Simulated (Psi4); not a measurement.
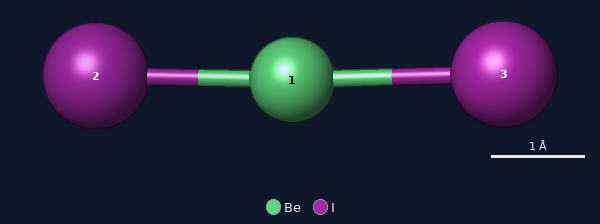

**Figure 1.** The input geometry (ball-and-stick view, seen at a tilt; atoms are numbered from 1 in the order of the input). Sticks mark near contacts.

**Run report: BeI$_{2}$, polarizability calculation**

The run: polarizability calculation of BeI$_{2}$. Method and program: HF/def2-TZVPP, RHF, core potentials def2 (Psi4 1.11).

The atoms were displaced at random from an optimised geometry.

**Input file (bei2.dat)**
```
memory 1600 mb

molecule system {
  0 1
  Be     0.07995431     0.00808803     0.07479914
  I     -0.10301653    -0.05121347     4.12001302
  I      0.07597833     0.11272594    -4.28636183
  units au
  symmetry c1
}

set scf_type pk

result, w = properties('hf/def2-TZVPP', properties=['dipole_polarizabilities'], return_wfn=True)
print_variables()
```

Run on 1 thread of Intel Xeon (Granite Rapids), 12 GiB of memory available, shared host.

Launch command:
```bash
psi4 -i bei2.dat -o bei2.out -n 1
```

**What the program printed**
```
Psi4 1.11 release

   => Loading Basis Set <=

    Name: DEF2-TZVPP
    Role: ORBITAL
    Keyword: BASIS

    !!!  WARNING: ECP capability is in beta. Please check occupations closely.  !!!

         ---------------------------------------------------------
                                   SCF
                              RHF Reference
                        1 Threads,   1525 MiB Core
         ---------------------------------------------------------

  ==> Geometry <==

    Molecular point group: c1
    Full point group: Cs

    Geometry (in Bohr), charge = 0, multiplicity = 1:

       Center              X                  Y                   Z               Mass
    ------------   -----------------  -----------------  -----------------  -----------------
         BE          -0.092816398634     0.152598137693    -0.000000000000     9.012183065000
         I            0.074765550867     4.198913328251     0.000000000000   126.904471900000
         I           -0.068174148977    -4.209750159544    -0.000000000000   126.904471900000

  Running in c1 symmetry.

  Rotational constants: A =    708.86779  B =      0.01341  C =      0.01341 [cm^-1]
  Rotational constants: A = 21251321.79338  B =    402.13140  C =    402.12379 [MHz]
  Nuclear repulsion =  121.933107938012569

  Charge       = 0
  Multiplicity = 1
  Electrons    = 54
  Nalpha       = 27
  Nbeta        = 27

  ==> Algorithm <==

  SCF Algorithm Type is PK.
  DIIS enabled.
  MOM disabled.
  Fractional occupation disabled.
  Guess Type is SAD.
  Energy threshold   = 1.00e-06
  Density threshold  = 1.00e-06
  Integral threshold = 1.00e-12

  ==> Primary Basis <==

  Basis Set: DEF2-TZVPP
    Blend: DEF2-TZVPP
    Number of shells: 41
    Number of basis functions: 119
    Number of Cartesian functions: 138
    Spherical Harmonics?: true
    Max angular momentum: 3

  Core potential: DEF2-TZVPP
    Number of shells: 8
    Number of ECP primitives: 58
    Number of ECP core electrons: 56
    Max angular momentum: 3

  ==> Integral Setup <==

  Using in-core PK algorithm.
   Calculation information:
      Number of atoms:                   3
      Number of AO shells:              41
      Number of primitives:             78
      Number of atomic orbitals:       138
      Number of basis functions:       119

      Integral cutoff                 1.00e-12
      Number of threads:                 1

  Performing in-core PK
  Using 50986740 doubles for integral storage.
  We computed 283192 shell quartets total.
  Whereas there are 371091 unique shell quartets.

  ==> DiskJK: Disk-Based J/K Matrices <==

    J tasked:                  Yes
    K tasked:                  Yes
    wK tasked:                  No
    Memory [MiB]:             1144
    Schwarz Cutoff:          1E-12

  Minimum eigenvalue in the overlap matrix is 2.1501750597E-03.
  Reciprocal condition number of the overlap matrix is 4.5452458453E-04.
    Using symmetric orthogonalization.

  ==> Pre-Iterations <==

  SCF Guess: Superposition of Atomic Densities via on-the-fly atomic UHF (no occupation information).

   -------------------------
    Irrep   Nso     Nmo
   -------------------------
     A        119     119
   -------------------------
    Total     119     119
   -------------------------

  ==> Iterations <==

                        Total Energy        Delta E     RMS |[F,P]|

   @RHF iter SAD:  -601.96051016369086   -6.01961e+02   0.00000e+00
   @RHF iter   1:  -607.88152520879066   -5.92102e+00   6.48008e-03 DIIS/ADIIS
   @RHF iter   2:  -608.05367863207118   -1.72153e-01   3.26343e-03 DIIS/ADIIS
   @RHF iter   3:  -608.08727162760306   -3.35930e-02   1.47254e-04 DIIS/ADIIS
   @RHF iter   4:  -608.08755176879629   -2.80141e-04   5.77752e-05 DIIS
   @RHF iter   5:  -608.08760249931368   -5.07305e-05   3.56087e-05 DIIS
   @RHF iter   6:  -608.08762082023554   -1.83209e-05   7.43636e-06 DIIS
   @RHF iter   7:  -608.08762279690154   -1.97667e-06   2.25542e-06 DIIS
   @RHF iter   8:  -608.08762287677087   -7.98693e-08   6.23944e-07 DIIS
  Energy and wave function converged.

  ==> Post-Iterations <==

    Orbital Energies [Eh]
    ---------------------

    Doubly Occupied:

       1A     -7.747011     2A     -7.733339     3A     -5.597534
       4A     -5.594095     5A     -5.594094     6A     -5.584129
       7A     -5.580155     8A     -5.580154     9A     -4.789550
      10A     -2.293037    11A     -2.290528    12A     -2.290527
      13A     -2.286772    14A     -2.286772    15A     -2.279166
      16A     -2.276915    17A     -2.276914    18A     -2.272442
      19A     -2.272442    20A     -0.910399    21A     -0.886804
      22A     -0.488604    23A     -0.443204    24A     -0.404182
      25A     -0.404176    26A     -0.379514    27A     -0.379502

    Virtual:

      28A      0.047057    29A      0.065917    30A      0.066324
      31A      0.115395    32A      0.158621    33A      0.218255
      34A      0.245045    35A      0.246768    36A      0.246774
      37A      0.274945    38A      0.274978    39A      0.315750
      40A      0.315751    41A      0.341536    42A      0.342533
      43A      0.347040    44A      0.352915    45A      0.353014
      46A      0.354034    47A      0.355367    48A      0.408768
      49A      0.522659    50A      0.522896    51A      0.532692
      52A      0.533046    53A      0.540438    54A      0.676189
      55A      0.741509    56A      0.741576    57A      0.812662
      58A      0.858804    59A      0.917343    60A      1.111894
      61A      1.111894    62A      1.115677    63A      1.115677
      64A      1.130904    65A      1.130904    66A      1.152432
      67A      1.152638    68A      1.155991    69A      1.156285
      70A      1.252287    71A      1.289268    72A      1.301729
      73A      1.301882    74A      1.405758    75A      1.406032
      76A      1.521492    77A      1.522437    78A      1.607971
      79A      1.635609    80A      1.635610    81A      1.655624
      82A      1.655624    83A      1.671146    84A      1.672855
      85A      1.684510    86A      1.740958    87A      1.766758
      88A      1.766959    89A      1.852786    90A      3.469913
      91A      3.469913    92A      3.470899    93A      3.470899
      94A      3.484662    95A      3.484662    96A      3.492315
      97A      3.492330    98A      3.497763    99A      3.498187
     100A      3.595780   101A      3.621163   102A      3.627272
     103A      3.627531   104A      4.724448   105A      4.786103
     106A      5.659082   107A      5.660107   108A      6.466755
     109A      8.428566   110A     35.197257   111A     35.197353
     112A     35.217337   113A     35.217353   114A     35.286341
     115A     35.311339   116A     43.492690   117A     43.564884
     118A    118.681081   119A    118.701933

    Final Occupation by Irrep:
              A
    DOCC [    27 ]
    NA   [    27 ]
    NB   [    27 ]

  @RHF Final Energy:  -608.08762287677087

   => Energetics <=

    Nuclear Repulsion Energy =            121.9331079380125686
    One-Electron Energy =               -1298.1972544606298925
    Two-Electron Energy =                 568.1765236458463733
    Total Energy =                       -608.0876228767708653

Computation Completed

Properties will be evaluated at   0.000000,   0.000000,   0.000000 [a0]

Properties computed using the HF density matrix

 Multipole Moments:

 ------------------------------------------------------------------------------------
     Multipole            Electronic (a.u.)      Nuclear  (a.u.)        Total (a.u.)
 ------------------------------------------------------------------------------------

 L = 1.  Multiply by 2.5417464519 to convert [e a0] to [Debye]
 Dipole X            :          0.1684290           -0.2064805           -0.0380515
 Dipole Y            :         -0.0294258            0.3394718            0.3100460
 Dipole Z            :         -0.0000000           -0.0000000           -0.0000000
 Magnitude           :                                                    0.3123723

 ------------------------------------------------------------------------------------

         ---------------------------------------------------------
                       CPSCF Linear Response Solver
         ---------------------------------------------------------

   ==> Requested Responses <==

    Dipole polarizabilities

   ==> Coupled-Perturbed RHF Solver <==

    Maxiter             =         100
    Convergence         =   1.000E-06
    Number of equations =           3
   -----------------------------------------------------
     Iter   Residual RMS      Max RMS  Remain  Time [s]
   -----------------------------------------------------
    Guess      2.438e+00    2.493e+00       3         1
        1      1.127e+00    1.312e+00       3         2
        2      3.115e-01    3.752e-01       3         2
        3      5.388e-02    5.602e-02       3         3
        4      1.319e-02    2.097e-02       3         3
        5      3.879e-03    5.906e-03       3         4
        6      1.197e-03    1.910e-03       3         5
        7      4.368e-04    8.112e-04       3         5
        8      1.066e-04    1.701e-04       3         6
        9      2.397e-05    3.504e-05       3         6
       10      8.234e-06    1.281e-05       3         7
       11      1.758e-06    2.672e-06       2         8
       12      7.545e-07    1.091e-06       1         8
       13      4.805e-07    2.689e-07       0         8
   -----------------------------------------------------

    Solver has converged.

   ==> Response Properties <==

    => Dipole polarizabilities <=

              X          Y          Z
    ----- ---------- ---------- ----------
      X     59.45189    0.76526   -0.00000
      Y      0.76526  106.77455    0.00000
      Z     -0.00000    0.00000   59.41926

	total time  =         12 seconds =       0.20 minutes

  Variable Map:
  ----------------------------------------------------------------------------
  "CURRENT ENERGY"           =>    -608.087622876771
  "CURRENT REFERENCE ENERGY" =>    -608.087622876771
  "DD SOLVATION ENERGY"      =>       0.000000000000
  "DIPOLE POLARIZABILITY XX" =>      59.451889957068
  "DIPOLE POLARIZABILITY XY" =>       0.765263612618
  "DIPOLE POLARIZABILITY XZ" =>      -0.000000007789
  "DIPOLE POLARIZABILITY YX" =>       0.765260011015
  "DIPOLE POLARIZABILITY YY" =>     106.774547779710
  "DIPOLE POLARIZABILITY YZ" =>       0.000000000140
  "DIPOLE POLARIZABILITY ZX" =>      -0.000000007756
  "DIPOLE POLARIZABILITY ZY" =>       0.000000000139
  "DIPOLE POLARIZABILITY ZZ" =>      59.419259593406
  "HF KINETIC ENERGY"        =>     241.958228446733
  "HF POTENTIAL ENERGY"      =>    -850.045851323504
  "HF TOTAL ENERGY"          =>    -608.087622876771
  "HF VIRIAL RATIO"          =>       3.513192573695
  "NUCLEAR REPULSION ENERGY" =>     121.933107938013
  "ONE-ELECTRON ENERGY"      =>   -1298.197254460630
  "PCM POLARIZATION ENERGY"  =>       0.000000000000
  "PE ENERGY"                =>       0.000000000000
  "SCF ITERATION ENERGY"     =>    -608.087622876771
  "SCF ITERATIONS"           =>       8.000000000000
  "SCF TOTAL ENERGY"         =>    -608.087622876771
  "TWO-ELECTRON ENERGY"      =>     568.176523645846

  Array Variable Map:
  ----------------------------------------------------------------------------
  "HF DIPOLE"                =>      -0.038051506264 ... -0.000000000003 1 by 3
  "SCF DIPOLE"               =>      -0.038051506264 ... -0.000000000003 1 by 3
  "SCF TOTAL ENERGIES"       =>    -601.960510163691 ... -608.087622876771 1 by 9

    Psi4 run time: 0:00:11.98
```

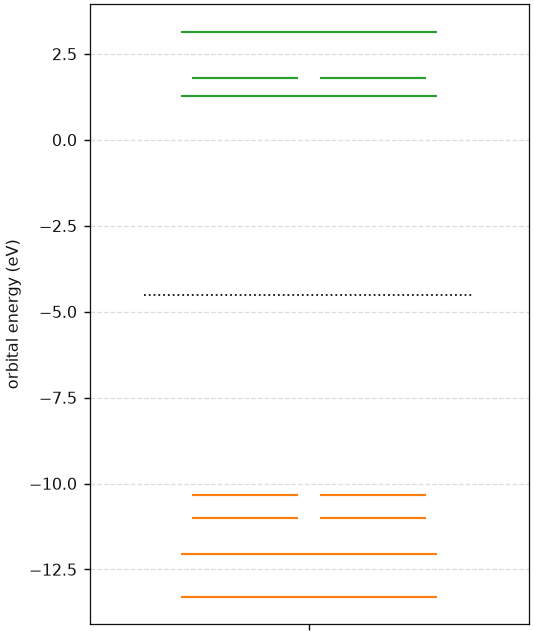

**Figure 2.** Orbital energies near the frontier; the dotted line parts filled from empty levels, and levels within 0.02 eV of each other stand side by side. Highest filled −10.33 eV, lowest empty 1.28 eV, 11.61 eV apart.

**Results in brief**

```csv
quantity,value
outcome,converged
total energy,−608.087623 hartree
basis functions,119
HOMO,−10.33 eV
LUMO,1.28 eV
dipole moment,0.79 D
wall time,13 s
peak memory,0.59 GiB
```
